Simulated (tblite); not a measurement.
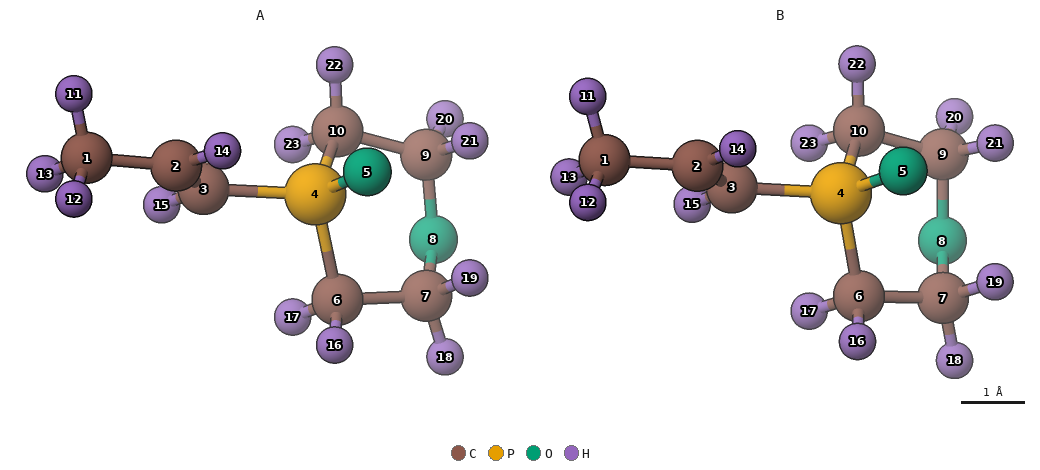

Two geometries of C7H13O2P, drawn at one scale. One is the start of a relaxation, the other its converged end. The picture is a ball-and-stick view, seen at a tilt.

The calculation used GFN2-xTB geometry optimisation, gas phase (tblite 0.8.0). 

Question: Which of the two is the end point?

Answer: Structure A is the relaxed one. O5 moves most after the best rigid fit: 0.26 Å. Largest moves by element: O 0.26 Å, H 0.21 Å, C 0.15 Å, P 0.14 Å. Among the contacts that change: P4–C6 1.797 → 1.842 Å, C3–P4 1.760 → 1.806 Å, P4–O5 1.507 → 1.468 Å, P4–C10 1.814 → 1.842 Å. Among the angles between lasting bonds that change: C3–P4–O5 122.8° → 115.1°, C2–C3–P4 122.7° → 118.6°, C10–C9–H21 112.3° → 108.8°. Over 64 geometry steps the energy falls by 24.0 kJ/mol.

The GFN2-xTB geometry optimisation behind this (23 atoms in its input) needed 0.47 s of wall time on one thread of Arm Neoverse V2, with a peak memory of 0.18 GiB. The host was shared with other jobs.
